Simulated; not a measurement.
# Single-point calculation of DyAu2

The run: single-point calculation of DyAu2 (3 atoms in the cell). Method and program: DFT PBE+U by linear response, scalar-relativistic, plane waves, PAW.

The run did not end well. It belongs to a series of runs on one base structure; here: U by self-consistent. Figures and captions count atoms from 1; the log counts them from 0 in places.

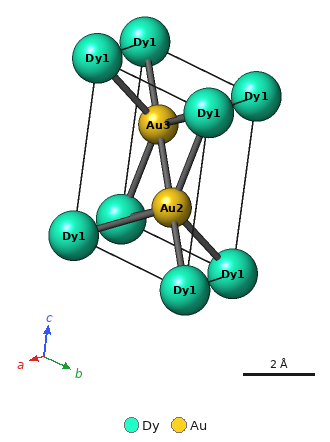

Figure 1. The structure as given in the input (ball-and-stick view of the reduced cell, seen slightly off an axis; atoms are numbered from 1 in the order of the input). An atom can appear more than once, as a periodic image. Near neighbours in the periodic cell (some may lie outside the picture): Dy has 10 Au at 3.00 Å; Au has 5 Au at 2.98 to 3.00 Å and 5 Dy at 3.00 Å.

Input
```yaml
crystal:
  lattice:
    - [-1.8379712382, 1.8370047054, 4.4881001619]
    - [1.8379712382, -1.8370047054, 4.4881001619]
    - [1.8379712382, 1.8370047054, -4.4881001619]
  atoms:
    - { symbol: Dy, position: [0.0, 0.0, 0.0], spin: 5.0 }
    - { symbol: Au, position: [0.3337270627, 0.3337270627, 0.0] }
    - { symbol: Au, position: [0.6662729373, 0.6662729373, 0.0] }
basis:
  ecutwfc: 420
  ecutrho_ratio: 4
kpoints:
  mp_grid: { grid: [10, 10, 10] }
hamiltonian:
  xc: pbe
  hubbard:
    sites: [{ species: Dy, l: f, u_eff: self-consistent, starting_u: 6.0 }]
    lr: { qmesh: [2, 2, 2], max_cycles: 8 }
scf:
  occupations: { method: gaussian, width: 0.05 }
output:
  forces: true
  stress: true
  eigenvalues: true
  populations: true
  hubbard: { sites: [{ species: Dy, l: f }] }
  dos: { projected: true, de: 0.02 }
  write_density: true
  write_potential: true
  elf: true
  volumetric_format: npy
magnetization:
  spin_polarized: true
checkpoint:
  read: start.run
  write: ck
  compress: false
  write_wavefunctions: false
  write_every: 100000
```

Run as:
```bash
dft run input.yaml --threads 4 --pin off --max-ram 6144MiB --backend cpu --events-out ev --progress --plain --runs-dir out
```

The program's output
```
Warning: output.stress: scf.convergence.dr2_threshold = 1e-7 eV (the SCF's general default) is looser than the 3e-10 eV advised for a printed stress (1e-10 eV for each atom of the cell: 3). What an SCF threshold leaves in a stress goes as its square root, and in the free energy as the threshold itself, and one threshold admits the most on a small cell: of the crystals measured, under no hybrid functional and no lock of the moments, on runs that ended without the residual-converged pass, on stresses that held no estimate of that error, the worst erred by over 100 MPa in a component at 1e-7 eV an atom and by under 5 at 1e-10. Set scf.convergence.dr2_threshold to 3e-10 eV or tighter. The threshold is an SCF's pass mark: one that does not reach it within its budget of iterations ends unconverged, or closes short of it on a stop that the run arms, and scf.convergence.dr2_threshold's page says what that costs each kind of run
Warning: checkpoint.read: spin seed differs: saved 01e1a5842b55…, current 4b20eab339ee…; the loaded state replaces the seed-built initial guess (but the starting_ns of a DFT+U solve that opens without the state's occupation matrices), so the run may converge into the producing seed's basin, or, where the symmetry group that follows from this deck's starting moments and starting_ns does not hold the saved magnetisation, lose that magnetisation at its first build. Where atoms have moved since the state was saved, this difference can also decide whether moments are moved with them. A self-consistent run of this deck without the state starts from its starting moments and, under a DFT+U term, its starting_ns
Warning: checkpoint.read: the saved state's DFT+U term is not this run's: `term`: saved at its own U and V, current at U and V computed by this input's settings. As far as this difference goes, the run starts from the state. It converges under its own deck, and can end on the saved state's solution where another lies lower in energy: compare its result with that of a run that reads no state
Dy: projections on atomic orbitals take those of the free atom [Kr 4d10] 4f10 5s2 5p6 5d0 6s2, of charge +0.00 (hamiltonian.pseudopotentials.projection_atoms); the dataset's partial waves leave at most 3.1e-4 of an orbital's norm unspanned inside its sphere
Au: projections on atomic orbitals take those of the free atom [Kr 4d10 4f14] 5s2 5p6 5d10 6s1, of charge +0.00 (hamiltonian.pseudopotentials.projection_atoms); the dataset's partial waves leave at most 9.9e-5 of an orbital's norm unspanned inside its sphere
Engine: dft, aarch64-unknown-linux-gnu
Pseudopotentials: kind: paw
Pseudopotential: Dy, paw, valence charge 20, recommended cutoff 420 eV (normal), Dy.paw
Pseudopotential: Au, paw, valence charge 19, recommended cutoff 420 eV (normal), Au.paw
Functional definition: PBE
  parameter kappa = 0.804
  parameter beta = 0.06672455060314922
  exchange = pbe_x(kappa = kappa, mu = beta*pi^2/3)
  correlation = pbe_c(beta = beta)
davidson cushion auto → off  (block headroom 6 ≥ Hubbard manifold empty extent 3; pin scf.eigensolver.cushion to override)
LR-U cycle 1: input U_eff = [6.000] eV
Crystal: 3 atoms, lattice volume = 60.614 Å³
Basis set: ecut = 420 eV, 1203 PW (Γ), exchange–correlation on 72×72×72 points (8 copies of the dense FFT grid, shifted against one another)
Bands: 38, of which v1, the nominal top of the filled ones, is band 29 counted from 1 (28 counted from 0)
Symmetry: 8 space group operations
k-points: 171 of 1000
Non-local potential: Dy, projectors of the file, l = 0: 3, l = 1: 2, l = 2: 2, l = 3: 3
Non-local potential: Au, projectors of the file, l = 0: 3, l = 1: 2, l = 2: 2, l = 3: 1
PAW form: soft (Blöchl's): semilocal exchange-correlation on the pseudo side does not see the compensation charge
PAW one-centre angular grid: Dy, 590 points (default); XC on 64 Gauss nodes
PAW one-centre angular grid: Au, 590 points (default); XC on 64 Gauss nodes
Initial density: read from a saved state, or passed on in memory by an earlier SCF of this step, an earlier step, the calling program or the single point that the run made first
Starting moments: Σ|m| = 5 μB on 1 of 3 sites; this step starts from the density that it was given
Initial wavefunctions: pseudopotential atomic-orbital guess
Functional: x = pbe(κ = 0.804, μ = 0.2195149727645171), c = pbe(β = 0.06672455060314922)
iter 1 solved again at ethr=5.38e-6 eV; its pass at ethr=1.00e-1 eV (dr2=3.12e-3 eV) is discarded
SCF iter   1: F=—  HF=-36905.769786 eV  |F-HF|=—  |Δ(HF+E_count)|=         —  Δρ=2.58e-6 (↑2.58e-6 ↓1.60e-6)  dr2=1.32e-8  dr2_m=6.27e-10  M=5.108 μB ∫|m|=5.176 μB  β_m=0.30  ethr=5.38e-6  ⟨swp⟩=9.5  Hψ=97220  notcnv=10
eigensolver tolerance schedule: the retry pair's looser diagonalisation over-reported the residual by 236377.98 of it (diagonalisation noise at an unbounded share of the residual, at the tolerance the schedule requests for it); recorded, not acted on — ethr = c·dr2/N_el stays at c = 1.0e-1
preconditioner: auto → Kerker (q_TF=auto, 2.708 Å⁻¹)  [metal: Δε(μ)=0.004 eV  Ē_g=11.208 eV  σ=0.050 eV  W_gap=0.05  n_scr=22 (ndim 8)  ℏωp=30.2 eV  f_vac=0.000  D(μ)=0.91/eV (n_scr^D=2)]
spin=Collinear: Kerker preconditioning applied to the charge; magnetization (m = ρ↑ − ρ↓) channel mixes plain (no charge-response kernel on spin).
iter 2 solved again at ethr=1.55e-12 eV; its pass at ethr=2.27e-11 eV (dr2=9.00e-10 eV) is discarded
SCF iter   2: F=—  HF=-36905.769787 eV  |F-HF|=—  |Δ(HF+E_count)|=   1.14e-6  Δρ=8.34e-7 (↑8.34e-7 ↓3.71e-7)  dr2=9.10e-10  dr2_m=6.18e-11  M=5.108 μB ∫|m|=5.176 μB  β_m=0.26  ethr=1.55e-12  ⟨swp⟩=2.5  Hψ=75796  notcnv=0
SCF iter   3: F=—  HF=-36905.769787 eV  |F-HF|=—  |Δ(HF+E_count)|=  2.98e-10  Δρ=5.48e-7 (↑5.48e-7 ↓2.93e-7)  dr2=4.25e-10  dr2_m=3.08e-11  M=5.108 μB ∫|m|=5.176 μB  β_m=0.41  ethr=1.55e-12  ⟨swp⟩=3.0  Hψ=24646  notcnv=0
SCF iter   4: F=—  HF=-36905.769787 eV  |F-HF|=—  |Δ(HF+E_count)|=  2.91e-11  Δρ=3.61e-7 (↑3.61e-7 ↓2.30e-7)  dr2=2.17e-10  dr2_m=1.34e-11  M=5.108 μB ∫|m|=5.176 μB  β_m=0.71  ethr=1.52e-12 (applied; sched 1.00e-12)  ⟨swp⟩=2.8  Hψ=24251  notcnv=0
SCF iter   5: F=—  HF=-36905.769787 eV  |F-HF|=—  |Δ(HF+E_count)|=  1.46e-11  Δρ=2.26e-7 (↑2.26e-7 ↓1.45e-7)  dr2=1.03e-10  dr2_m=4.98e-12  M=5.108 μB ∫|m|=5.176 μB  β_m=0.69  ethr=1.36e-12 (applied; sched 1.00e-12)  ⟨swp⟩=2.0  Hψ=22934  notcnv=0
SCF iter   6: F=—  HF=-36905.769787 eV  |F-HF|=—  |Δ(HF+E_count)|=  2.18e-11  Δρ=1.73e-7 (↑1.73e-7 ↓1.17e-7)  dr2=6.31e-11  dr2_m=3.01e-12  M=5.108 μB ∫|m|=5.176 μB  β_m=0.64  ethr=1.36e-12 (applied; sched 1.00e-12)  ⟨swp⟩=2.0  Hψ=22935  notcnv=0
SCF iter   7: F=—  HF=-36905.769787 eV  |F-HF|=—  |Δ(HF+E_count)|=  7.28e-12  Δρ=1.36e-7 (↑1.36e-7 ↓9.17e-8)  dr2=3.70e-11  dr2_m=1.93e-12  M=5.108 μB ∫|m|=5.176 μB  β_m=0.82  ethr=1.36e-12 (applied; sched 1.00e-12)  ⟨swp⟩=2.0  Hψ=22934  notcnv=0
SCF iter   8: F=-36905.769787 eV  HF=-36905.769787 eV  |F-HF|=0.00e0  |Δ(HF+E_count)|=    0.00e0  Δρ=5.81e-8 (↑5.81e-8 ↓3.56e-8)  dr2=6.52e-12  dr2_m=3.37e-13  M=5.108 μB ∫|m|=5.176 μB  ethr=1.36e-12 (applied; sched 1.00e-12)  ⟨swp⟩=2.0  Hψ=22934  notcnv=0
SCF 1 converged in 8 iterations: F = -36905.769787 eV  dr2 = 6.52e-12
  greatest PAW one-centre occupation: 1.000 electrons in one spin orbital (limit 2), on the Dy atom at site 0 (counted from 0), in its partial waves of l = 0
NSCF: frozen V_eff on 171 k-points
NSCF: frozen V_eff on 564 k-points
DFPT response loops at q = (0, 0, -0.5) (fractional): preconditioner auto → Kerker (q_TF=auto, 2.708 Å⁻¹) (partly filled bands, converged f_vac=0.000); β = 1.00, the filter's whole step (`scf.mixing.beta` (0.30) is not read by the response loops under this deck's `scf.mixing.preconditioner`; to damp them name `kerker` or `kerker_dos`, under which they read `scf.mixing.beta`, and type it under 1.00, their step now; both keys bind the ground state too); Broyden in place of MSR1
NSCF: frozen V_eff on 564 k-points
DFPT response loops at q = (0, -0.5, 0) (fractional): mixed as the last ones told, above
NSCF: frozen V_eff on 564 k-points
DFPT response loops at q = (0, -0.5, -0.5) (fractional): mixed as the last ones told, above
NSCF: frozen V_eff on 171 k-points
DFPT response loops at q = (0, 0, 0) (fractional): mixed as the last ones told, above
NSCF: frozen V_eff on 342 k-points
DFPT response loops at q = (-0.5, -0.5, -0.5) (fractional): mixed as the last ones told, above
LR-U cycle 1: largest |computed − input| of the U and V asked for = 5.3318 eV
LR-U cycle 2: input U_eff = [0.668] eV
Initial density: handed on by an earlier stage of this run
Initial wavefunctions: pseudopotential atomic-orbital guess (no wavefunctions were taken with the density)
iter 1 solved again at ethr=3.01e-2 eV; its pass at ethr=1.00e-1 eV (dr2=1.75e1 eV) is discarded
SCF iter   1: F=—  HF=-36907.085074 eV  |F-HF|=—  |Δ(HF+E_count)|=         —  Δρ=1.85e-1 (↑1.25e-2 ↓1.85e-1)  dr2=1.78e1  dr2_m=4.77e0  M=3.675 μB ∫|m|=3.711 μB  β_m=0.30  ethr=3.01e-2  ⟨swp⟩=2.0  Hψ=57827  notcnv=0
preconditioner: auto → Kerker (q_TF=auto, 2.708 Å⁻¹)  [metal: Δε(μ)=0.001 eV  Ē_g=9.993 eV  σ=0.050 eV  W_gap=0.02  n_scr=22 (ndim 8)  ℏωp=30.2 eV  f_vac=0.000  D(μ)=11.87/eV (n_scr^D=204)]
spin=Collinear: Kerker preconditioning applied to the charge; magnetization (m = ρ↑ − ρ↓) channel mixes plain (no charge-response kernel on spin).
SCF iter   2: F=—  HF=-36908.852513 eV  |F-HF|=—  |Δ(HF+E_count)|=    1.77e0  Δρ=2.01e-1 (↑2.81e-2 ↓2.01e-1)  dr2=2.44e1  dr2_m=4.43e0  M=6.058 μB ∫|m|=6.150 μB  β_m=0.20  ethr=3.01e-2  ⟨swp⟩=3.1  Hψ=29450  notcnv=0  defer=2
iter 3 solved again at ethr=2.84e-4 eV; its pass at ethr=3.01e-2 eV (dr2=1.64e-1 eV) is discarded
SCF iter   3: F=—  HF=-36906.253294 eV  |F-HF|=—  |Δ(HF+E_count)|=    2.60e0  Δρ=1.50e-2 (↑4.83e-3 ↓1.50e-2)  dr2=1.49e-1  dr2_m=1.74e-2  M=4.915 μB ∫|m|=4.978 μB  β_m=0.23  ethr=2.84e-4  ⟨swp⟩=3.1  Hψ=58039  notcnv=0  defer=24
eigensolver tolerance schedule: the retry pair's looser diagonalisation over-reported the residual by 0.10 of it (diagonalisation noise at 0.10 of the residual, at the tolerance the schedule requests for it); recorded, not acted on — ethr = c·dr2/N_el stays at c = 1.0e-1
SCF iter   4: F=—  HF=-36906.206931 eV  |F-HF|=—  |Δ(HF+E_count)|=   4.64e-2  Δρ=2.63e-2 (↑2.43e-3 ↓2.63e-2)  dr2=4.02e-1  dr2_m=1.00e-1  M=4.637 μB ∫|m|=4.689 μB  β_m=0.31  ethr=2.57e-4  ⟨swp⟩=3.3  Hψ=30726  notcnv=0  defer=28
SCF iter   5: F=—  HF=-36906.181513 eV  |F-HF|=—  |Δ(HF+E_count)|=   2.54e-2  Δρ=1.06e-2 (↑1.38e-3 ↓1.06e-2)  dr2=8.39e-2  dr2_m=1.45e-2  M=4.718 μB ∫|m|=4.765 μB  β_m=0.64  ethr=2.57e-4  ⟨swp⟩=2.2  Hψ=26023  notcnv=0  defer=14
SCF iter   6: F=—  HF=-36906.186534 eV  |F-HF|=—  |Δ(HF+E_count)|=   5.02e-3  Δρ=6.19e-3 (↑8.48e-4 ↓6.19e-3)  dr2=1.87e-2  dr2_m=4.84e-3  M=4.836 μB ∫|m|=4.870 μB  β_m=0.59  ethr=1.45e-4  ⟨swp⟩=3.3  Hψ=29286  notcnv=0  defer=24
SCF iter   7: F=—  HF=-36906.187600 eV  |F-HF|=—  |Δ(HF+E_count)|=   1.07e-3  Δρ=4.83e-3 (↑5.82e-4 ↓4.83e-3)  dr2=1.09e-2  dr2_m=3.02e-3  M=4.832 μB ∫|m|=4.865 μB  β_m=0.80  ethr=3.23e-5  ⟨swp⟩=2.1  Hψ=24001  notcnv=0  defer=3
SCF iter   8: F=—  HF=-36906.188938 eV  |F-HF|=—  |Δ(HF+E_count)|=   1.34e-3  Δρ=1.82e-3 (↑3.67e-4 ↓1.82e-3)  dr2=1.02e-3  dr2_m=6.27e-4  M=4.823 μB ∫|m|=4.858 μB  β_m=0.77  ethr=1.88e-5  ⟨swp⟩=3.0  Hψ=25415  notcnv=0  defer=3
SCF iter   9: F=—  HF=-36906.191247 eV  |F-HF|=—  |Δ(HF+E_count)|=   2.31e-3  Δρ=3.69e-3 (↑5.66e-4 ↓3.69e-3)  dr2=7.43e-3  dr2_m=1.58e-3  M=4.792 μB ∫|m|=4.830 μB  β_m=0.77  ethr=1.77e-6  ⟨swp⟩=4.0  Hψ=29938  notcnv=0  defer=4
SCF iter  10: F=—  HF=-36906.193169 eV  |F-HF|=—  |Δ(HF+E_count)|=   1.92e-3  Δρ=4.76e-3 (↑4.67e-4 ↓4.76e-3)  dr2=1.11e-2  dr2_m=3.11e-3  M=4.773 μB ∫|m|=4.812 μB  β_m=0.14  ethr=1.77e-6  ⟨swp⟩=3.0  Hψ=25565  notcnv=0  defer=3
SCF iter  11: F=—  HF=-36906.193866 eV  |F-HF|=—  |Δ(HF+E_count)|=   6.97e-4  Δρ=6.82e-4 (↑2.69e-4 ↓6.82e-4)  dr2=1.63e-4  dr2_m=5.56e-5  M=4.800 μB ∫|m|=4.836 μB  β_m=0.56  ethr=1.77e-6  ⟨swp⟩=4.0  Hψ=29895  notcnv=0  defer=2
SCF iter  12: F=—  HF=-36906.195150 eV  |F-HF|=—  |Δ(HF+E_count)|=   1.28e-3  Δρ=1.66e-3 (↑3.30e-4 ↓1.66e-3)  dr2=1.61e-3  dr2_m=3.24e-4  M=4.804 μB ∫|m|=4.840 μB  β_m=0.25  ethr=2.80e-7  ⟨swp⟩=4.0  Hψ=32768  notcnv=0  defer=1  recentre
SCF iter  13: F=—  HF=-36906.195253 eV  |F-HF|=—  |Δ(HF+E_count)|=   1.04e-4  Δρ=1.47e-3 (↑1.69e-4 ↓1.47e-3)  dr2=1.35e-3  dr2_m=2.58e-4  M=4.781 μB ∫|m|=4.819 μB  β_m=0.34  ethr=2.80e-7  ⟨swp⟩=4.1  Hψ=32349  notcnv=0
SCF iter  14: F=—  HF=-36906.196991 eV  |F-HF|=—  |Δ(HF+E_count)|=   1.74e-3  Δρ=1.39e-3 (↑2.29e-4 ↓1.39e-3)  dr2=8.04e-4  dr2_m=2.60e-4  M=4.792 μB ∫|m|=4.830 μB  β_m=0.61  ethr=2.80e-7  ⟨swp⟩=4.5  Hψ=35708  notcnv=0
SCF iter  15: F=—  HF=-36906.197259 eV  |F-HF|=—  |Δ(HF+E_count)|=   2.68e-4  Δρ=2.62e-3 (↑2.75e-4 ↓2.62e-3)  dr2=3.61e-3  dr2_m=9.07e-4  M=4.805 μB ∫|m|=4.841 μB  β_m=0.80  ethr=2.80e-7  ⟨swp⟩=2.9  Hψ=23524  notcnv=0  recentre
SCF iter  16: F=—  HF=-36906.197407 eV  |F-HF|=—  |Δ(HF+E_count)|=   1.48e-4  Δρ=1.35e-3 (↑1.72e-4 ↓1.35e-3)  dr2=1.03e-3  dr2_m=2.18e-4  M=4.797 μB ∫|m|=4.835 μB  β_m=0.90  ethr=2.80e-7  ⟨swp⟩=3.9  Hψ=27532  notcnv=0  defer=1
SCF iter  17: F=—  HF=-36906.197459 eV  |F-HF|=—  |Δ(HF+E_count)|=   5.13e-5  Δρ=6.67e-4 (↑6.99e-5 ↓6.67e-4)  dr2=2.57e-4  dr2_m=5.84e-5  M=4.779 μB ∫|m|=4.819 μB  β_m=0.77  ethr=2.80e-7  ⟨swp⟩=3.8  Hψ=27721  notcnv=0
SCF iter  18: F=—  HF=-36906.197498 eV  |F-HF|=—  |Δ(HF+E_count)|=   3.95e-5  Δρ=2.78e-4 (↑2.99e-5 ↓2.78e-4)  dr2=4.32e-5  dr2_m=1.02e-5  M=4.783 μB ∫|m|=4.822 μB  β_m=0.88  ethr=2.80e-7  ⟨swp⟩=2.9  Hψ=23736  notcnv=0
SCF iter  19: F=—  HF=-36906.197541 eV  |F-HF|=—  |Δ(HF+E_count)|=   4.29e-5  Δρ=3.44e-4 (↑3.63e-5 ↓3.44e-4)  dr2=6.86e-5  dr2_m=1.52e-5  M=4.781 μB ∫|m|=4.820 μB  β_m=0.63  ethr=7.45e-8  ⟨swp⟩=4.0  Hψ=27886  notcnv=0
SCF iter  20: F=—  HF=-36906.197541 eV  |F-HF|=—  |Δ(HF+E_count)|=   1.03e-7  Δρ=2.90e-5 (↑7.96e-6 ↓2.90e-5)  dr2=3.91e-7  dr2_m=1.41e-7  M=4.784 μB ∫|m|=4.823 μB  β_m=0.82  ethr=7.45e-8  ⟨swp⟩=2.9  Hψ=23555  notcnv=0
SCF iter  21: F=—  HF=-36906.197541 eV  |F-HF|=—  |Δ(HF+E_count)|=   3.61e-7  Δρ=2.37e-5 (↑4.04e-6 ↓2.37e-5)  dr2=3.06e-7  dr2_m=7.18e-8  M=4.784 μB ∫|m|=4.823 μB  β_m=0.91  ethr=6.74e-10  ⟨swp⟩=4.5  Hψ=30952  notcnv=0
SCF iter  22: F=—  HF=-36906.197541 eV  |F-HF|=—  |Δ(HF+E_count)|=   3.30e-8  Δρ=2.52e-6 (↑1.63e-6 ↓2.52e-6)  dr2=8.19e-9  dr2_m=3.83e-10  M=4.784 μB ∫|m|=4.823 μB  β_m=0.95  ethr=5.27e-10  ⟨swp⟩=2.1  Hψ=23074  notcnv=0
SCF iter  23: F=—  HF=-36906.197541 eV  |F-HF|=—  |Δ(HF+E_count)|=   9.72e-9  Δρ=8.07e-7 (↑5.08e-7 ↓8.07e-7)  dr2=7.29e-10  dr2_m=2.58e-11  M=4.784 μB ∫|m|=4.823 μB  β_m=0.95  ethr=1.41e-11  ⟨swp⟩=4.1  Hψ=33521  notcnv=0
SCF iter  24: F=—  HF=-36906.197541 eV  |F-HF|=—  |Δ(HF+E_count)|=  5.53e-10  Δρ=1.34e-6 (↑2.36e-7 ↓1.34e-6)  dr2=1.14e-9  dr2_m=2.01e-10  M=4.784 μB ∫|m|=4.823 μB  β_m=0.95  ethr=2.00e-12 (applied; sched 1.26e-12)  ⟨swp⟩=4.0  Hψ=31112  notcnv=0
SCF iter  25: F=—  HF=-36906.197541 eV  |F-HF|=—  |Δ(HF+E_count)|=  4.37e-11  Δρ=3.89e-7 (↑8.28e-8 ↓3.89e-7)  dr2=7.83e-11  dr2_m=1.97e-11  M=4.784 μB ∫|m|=4.823 μB  β_m=0.89  ethr=1.52e-12 (applied; sched 1.26e-12)  ⟨swp⟩=3.0  Hψ=23864  notcnv=0
SCF iter  26: F=—  HF=-36906.197541 eV  |F-HF|=—  |Δ(HF+E_count)|=  2.91e-11  Δρ=2.72e-7 (↑3.64e-8 ↓2.72e-7)  dr2=4.28e-11  dr2_m=9.20e-12  M=4.784 μB ∫|m|=4.823 μB  β_m=0.94  ethr=1.36e-12 (applied; sched 1.00e-12)  ⟨swp⟩=2.0  Hψ=23046  notcnv=0
SCF iter  27: F=—  HF=-36906.197541 eV  |F-HF|=—  |Δ(HF+E_count)|=  1.46e-11  Δρ=4.27e-7 (↑4.17e-8 ↓4.27e-7)  dr2=1.06e-10  dr2_m=2.37e-11  M=4.784 μB ∫|m|=4.823 μB  β_m=0.97  ethr=1.36e-12 (applied; sched 1.00e-12)  ⟨swp⟩=2.0  Hψ=23044  notcnv=0  recentre
SCF iter  28: F=—  HF=-36906.197541 eV  |F-HF|=—  |Δ(HF+E_count)|=  2.18e-11  Δρ=1.81e-7 (↑2.22e-8 ↓1.81e-7)  dr2=2.02e-11  dr2_m=4.04e-12  M=4.784 μB ∫|m|=4.823 μB  β_m=0.99  ethr=1.36e-12 (applied; sched 1.00e-12)  ⟨swp⟩=2.0  Hψ=23046  notcnv=0
SCF iter  29: F=-36906.197541 eV  HF=-36906.197541 eV  |F-HF|=0.00e0  |Δ(HF+E_count)|=  7.28e-12  Δρ=1.01e-7 (↑9.39e-9 ↓1.01e-7)  dr2=5.26e-12  dr2_m=1.39e-12  M=4.784 μB ∫|m|=4.823 μB  ethr=1.36e-12 (applied; sched 1.00e-12)  ⟨swp⟩=2.0  Hψ=23044  notcnv=0
SCF 2 converged in 29 iterations: F = -36906.197541 eV  dr2 = 5.26e-12
  greatest PAW one-centre occupation: 1.000 electrons in one spin orbital (limit 2), on the Au atom at site 2 (counted from 0), in its partial waves of l = 0
NSCF: frozen V_eff on 171 k-points
NSCF: frozen V_eff on 564 k-points
DFPT response loops at q = (0, 0, -0.5) (fractional): mixed as the last ones told, above
```

What the run reported

```json
{"quantity": "outcome", "value": "stopped at the time limit"}
{"quantity": "space group (tolerance 0.01 Å)", "value": "I4/mmm (139)"}
{"quantity": "hardware", "value": "4 threads of Arm Neoverse V2, 24 GiB of memory available, shared host"}
{"quantity": "wall time", "value": "6.6 min (CPU time 26 min)"}
{"quantity": "peak memory", "value": "2.6 GiB"}
```

The run was cut off by its time limit, so the output is incomplete. Warnings of the run: the SCF threshold is looser than advised for the printed stress.
